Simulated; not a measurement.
The calculation's input:

```
crystal:
  periodic: [false, false, false]
  atoms:
    - {symbol: C, position_ang: [-0.660030, 0.775696, -0.483416]}
    - {symbol: C, position_ang: [0.231507, 0.827970, 0.520582]}
    - {symbol: Si, position_ang: [0.438377, -0.950254, 0.144236]}
    - {symbol: O, position_ang: [-0.745066, -0.496278, -1.010292]}
    - {symbol: H, position_ang: [-1.300842, 1.528724, -0.935940]}
    - {symbol: H, position_ang: [0.517395, 1.671814, 1.124048]}
    - {symbol: H, position_ang: [1.681928, -1.437625, -0.499978]}
    - {symbol: H, position_ang: [-0.071069, -1.977148, 1.084958]}
basis:
  gaussian: {orbitals: def2-TZVPP}
hamiltonian: {xc: pbe0, dispersion: d4}
output: {orbitals: {seedname: orbitals}}
```

Run with:

```sh
dft run in.yaml --threads 2 --pin off --events-out ev --progress --plain --max-ram 4352MiB
```

Geometry: PBE0-D4/def2-TZVP.

Theory: RKS PBE0-D4/def2-TZVPP.

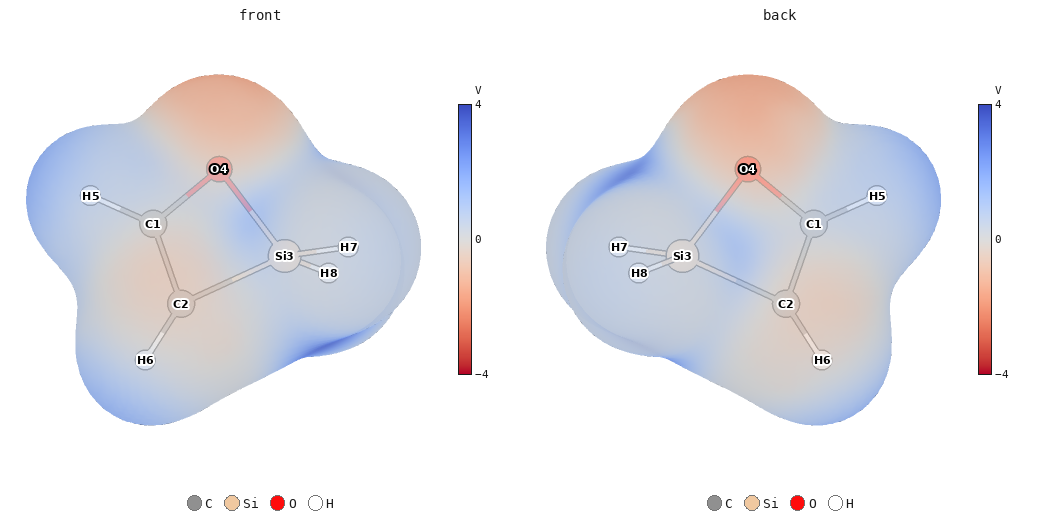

C$_{2}$H$_{4}$OSi (SMILES C1=C[SiH2]O1). The molecular electrostatic potential painted on the density surface at 0.004 e/bohr³, seen from the front and from behind; the colour scale runs from red (negative) to blue (positive).

Question: Which sites attract a positive test charge, and which a negative one?

Answer: A positive charge is drawn to the negative regions and a negative charge to the positive ones. The most negative region (about −1.5 V) lies over O4, the most positive (about +3.0 V) over Si3. O4 is a likely acceptor of a hydrogen bond.

Time and hardware: the PBE0-D4/def2-TZVPP single point behind this (8 atoms in its input) took 3 s of wall time on 2 threads of Arm Neoverse V1. The host was shared with other jobs. The program was a development build.
